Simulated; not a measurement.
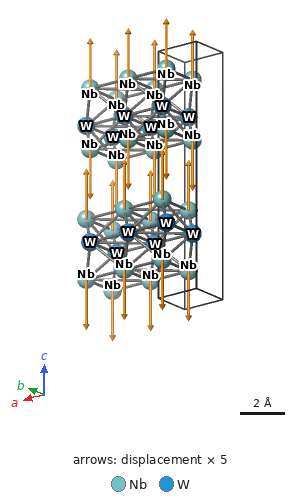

A relaxation of solid Nb2W (built on the 2H molybdenite_194 type) (coarse preliminary run). The starting structure is drawn; orange arrows show the displacements (the part carried along by the change of the cell is left out), magnified 5 times.

A ball-and-stick model of the cell of the calculation, repeated 3 × 2 × 1 with one cell outlined, seen from a free direction.

Case: 2H molybdenite type (P6_3/mmc, No. 194).

Level of theory: DFT PBE, scalar-relativistic, plane waves, PAW. Settings: plane-wave cutoff 420 eV; k-point mesh 6 × 6 × 2; occupations gaussian; smearing width 0.1 eV; no spin polarisation; cell and atoms relaxed; force threshold 0.04 eV/Å; at most 70 steps.

Atoms of which element are displaced furthest, and by how much?

Answer. Niobium: up to 0.48 Å, against 0.00 Å for tungsten.

What happened in the run?

Answer. The largest moves relative to the cell, 0.48 Å, are those of Nb atoms. W stays in place. Cell: a = b 2.986 → 3.098 Å (+3.8 %), c 11.615 → 13.056 Å (+12.4 %). Volume +21.0 %. Among the contacts that change: Nb–Nb 2.846 → 4.152 Å, Nb–W 2.235 → 2.740 Å, Nb–Nb 3.427 → 2.974 Å, W–W 2.986 → 3.098 Å. The space group stays P6_3/mmc (No. 194). After 7 accepted moves (10 points after the start) the energy has fallen by 2783 meV per atom. Largest force component: 14 eV/Å at the start, 0.0057 eV/Å at the end. Pressure: 125.82 GPa at the start and −0.07 GPa at the end. The line search rejected the trial step at point 8 of the run, counted from 0. The SCF was repeated twice at an unchanged geometry on a basis and grid sized afresh for the cell, which shifted the energy by 1.4 meV per atom at most.

The PBE cell relaxation behind this (6 atoms in its input) took 84 s of wall time on one thread of Arm Neoverse N1, with a peak memory of 0.4 GiB. The command was `dft run input.yaml --threads 1 --pin off --max-ram 2560MiB --backend cpu --events-out ev --progress --plain --runs-dir out`. The host was shared, and the program was a development build.
